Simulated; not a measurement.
CH₇BrSi: several calculations on one system

## 1. Relaxation

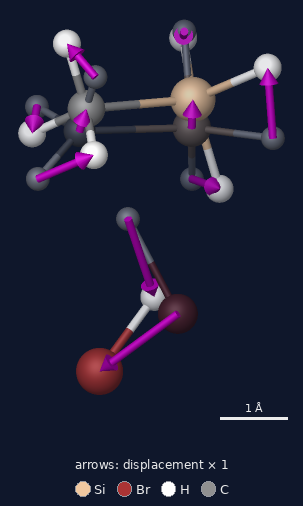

This is a relaxation of CH7BrSi (started from a transition state, displaced along its imaginary mode). The starting structure is drawn faded, the final one solid; purple arrows show the displacements, at their true length. The two geometries are superimposed by the best rigid fit.

The picture is a ball-and-stick view, seen from a free direction.

The calculation used an electronic-structure code, RKS PBE0-D4/def2-TZVP. Set-up: force threshold 0.005 eV/Å; at most 200 steps.

Describe the change and its energy.

Over 47 accepted moves (52 points after the start) the energy falls by 1.190 eV. Largest force component: 1.1 eV/Å at the start, 0.00024 eV/Å at the end. The line search rejected the trial steps at points 9, 16, 19, 39, 48 of the run, counted from 0. The forces were under the threshold at step 21 (counted from 0), but the run went on from there. The largest moves after the best rigid fit, 1.56 Å, are those of Br and H atoms. Largest moves by element: Br 1.56 Å, H 1.55 Å, Si 0.46 Å, C 0.39 Å. Among the contacts that change: C–H 1.501 → 3.202 Å, Br–Si 2.936 → 4.301 Å, H–Si 1.909 → 3.012 Å, Br–H 1.602 → 1.427 Å. Bond angles that change, for instance: Si–C–H 139.6° → 111.0°, H–Si–C 94.5° → 111.5°, Si–C–H 96.9° → 110.9°.

## 2. Relaxation

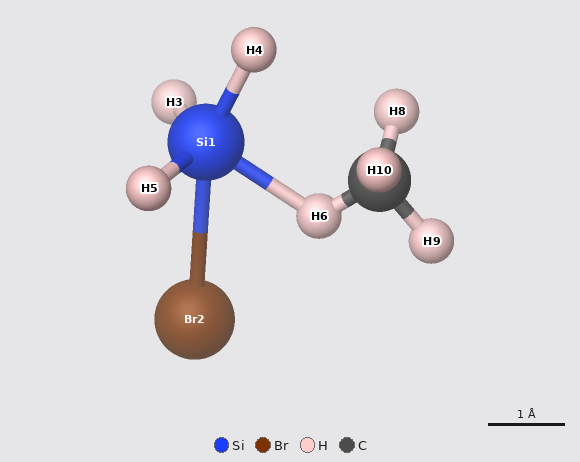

This is the input geometry for a relaxation of CH₇BrSi (started from a transition state, displaced along its imaginary mode). A ball-and-stick model, seen at a tilt.

These are results of RKS PBE0-D4/def2-TZVP, not measurements.

Input file:
```yaml
crystal:
  periodic: [false, false, false]
  atoms:
    - {symbol: Si, position_ang: [-1.092573, 0.114168, -0.361295]}
    - {symbol: Br, position_ang: [-0.197870, -2.037481, -1.531880]}
    - {symbol: H, position_ang: [-1.156404, 0.680963, -1.711523]}
    - {symbol: H, position_ang: [-1.090642, 1.360799, 0.525685]}
    - {symbol: H, position_ang: [-1.994167, -0.789609, 0.358700]}
    - {symbol: H, position_ang: [0.597438, -0.434644, -0.068958]}
    - {symbol: C, position_ang: [1.068949, 0.170984, 0.555138]}
    - {symbol: H, position_ang: [1.220164, 1.167254, 0.148771]}
    - {symbol: H, position_ang: [1.997460, -0.402013, 0.527196]}
    - {symbol: H, position_ang: [0.647743, 0.169580, 1.558066]}
basis:
  gaussian: {orbitals: def2-TZVP}
hamiltonian: {xc: pbe0, dispersion: d4}
relax: {f_tol: 0.005, max_steps: 200}
```

Command:
```bash
dft run in.yaml --threads 4 --pin off --events-out ev --progress --plain --max-ram 9574MiB
```

Predict the outcome.

The largest moves after the best rigid fit, 1.30 Å, are those of H3 and H5. Largest moves by element: H 1.30 Å, Si 1.05 Å, C 0.92 Å, Br 0.66 Å. Some distances before and after: Si1–H6 1.801 → 3.761 Å, Si1–C7 2.348 → 4.303 Å, Br2–H6 2.311 → 3.272 Å, Si1–Br2 2.608 → 2.220 Å. Bond angles that change, for instance: Br2–Si1–H4 158.8° → 108.4°, Br2–Si1–H3 85.4° → 108.3°, Br2–Si1–H5 85.6° → 108.3°. The energy falls by 256.1 kJ/mol in 14 accepted moves (17 points after the start). The largest force component goes from 3.5 to 0.0012 eV/Å. The line search rejected the trial steps at points 7, 10, 16 of the run, counted from 0. Cost: 38 s on 4 threads of Arm Neoverse V2, on a shared host.

The structure at the end:

```xyz
10

Si   -1.9930   -0.0857   -0.8696
Br   -0.8157   -1.8122   -1.6202
H    -2.4150    0.7293   -2.0314
H    -1.1342    0.7066    0.0385
H    -3.1742   -0.6085   -0.1462
H     1.5703   -0.5600    0.2356
C     1.9063    0.2137    0.9254
H     1.8372    1.1878    0.4414
H     2.9407    0.0238    1.2108
H     1.2777    0.2053    1.8157
```

After the run, drawn alike:

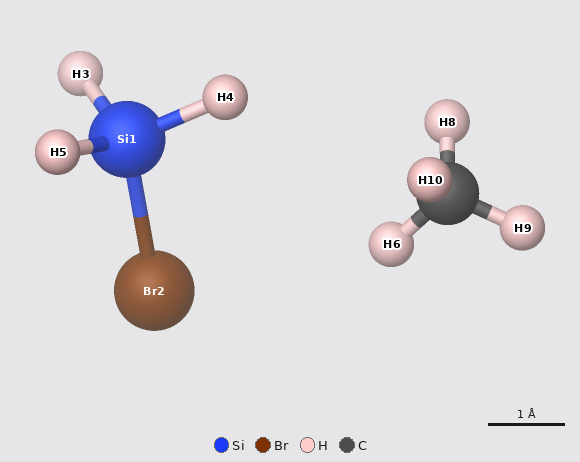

## 3. Reaction

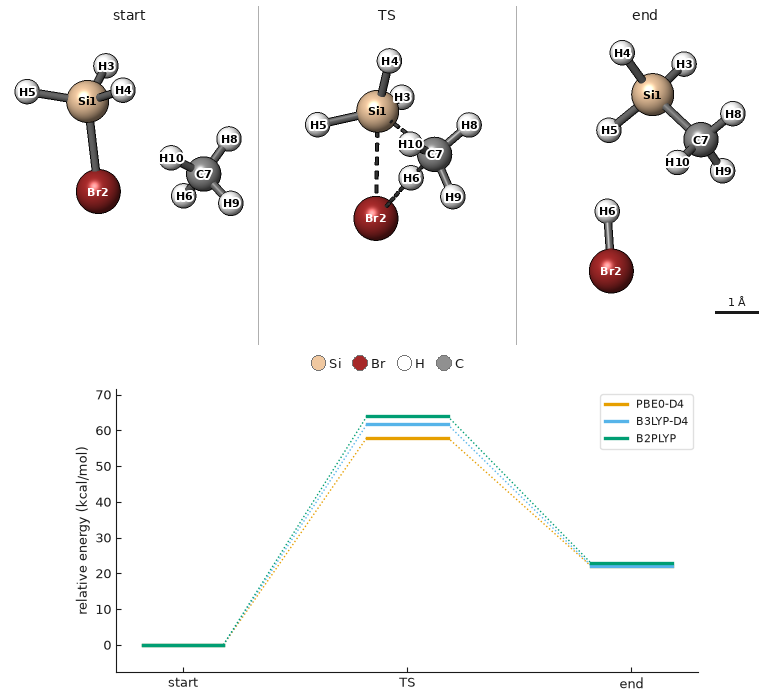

A reaction step of CH7BrSi, with its energy diagram. The picture is a ball-and-stick view, seen from a free direction. Dashed sticks mark bonds that form or break.

Stationary points at PBE0-D4/def2-TZVP, single-point energies with PBE0-D4, B3LYP-D4, B2PLYP (def2-TZVPP where no basis is named). The energies are electronic, without zero-point or thermal terms, and both ends are the relaxed geometries reached downhill from the saddle, with any fragments still in contact.

Q: Describe the step and its energetics.

A: Counted by bonded pieces, the start holds CH₄ + SiH₃Br and the end holds CH₆Si + HBr. From the start over the saddle to the end, bonds form: Si1–C7 (4.30 → 2.14 → 1.87 Å), Br2–H6 (3.27 → 1.95 → 1.43 Å). Bonds break: Si1–Br2 (2.22 → 2.77 → 4.30 Å), H6–C7 (1.09 → 1.24 → 3.20 Å). The saddle has one imaginary mode, 460i cm⁻¹. The end the start keeps a soft imaginary mode of 31i cm⁻¹, so it isn't quite a minimum. With PBE0-D4 the barrier is 58.0 kcal/mol from the start and 35.9 kcal/mol from the end, and the end lies 22.0 kcal/mol above the start.

```
   level  barrier from the start (kcal/mol)  barrier from the end (kcal/mol)  the end less the start (kcal/mol)
 PBE0-D4                               58.0                             35.9                               22.0
B3LYP-D4                               61.7                             39.5                               22.2
  B2PLYP                               64.0                             41.1                               22.9
```

Limits of the set-up: the start holds two separate molecules, 3.0 Å apart at their closest, whose relative position is a soft coordinate.
